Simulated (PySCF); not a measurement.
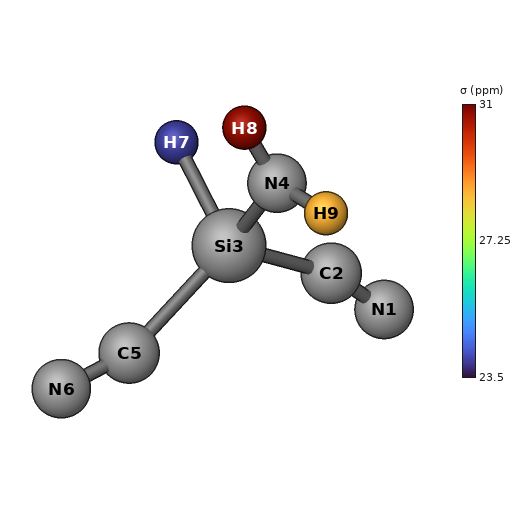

Atoms are coloured by their isotropic NMR shieldings (H only, the others grey). Geometry: a frame of a GFN2-xTB molecular-dynamics simulation, not a minimum. Properties computed with GIAO PBE0/pcSseg-1 NMR shielding, non-relativistic, gas phase (PySCF 2.14.0).

List the isotropic NMR shieldings of the H atoms.

```tsv
atom	σ (ppm)
H7	23.98
H8	30.73
H9	28.59
```

The PBE0/pcSseg-1 NMR shielding run behind this (9 atoms in its input) took 20 s (wall time) on one thread (processor not recorded).
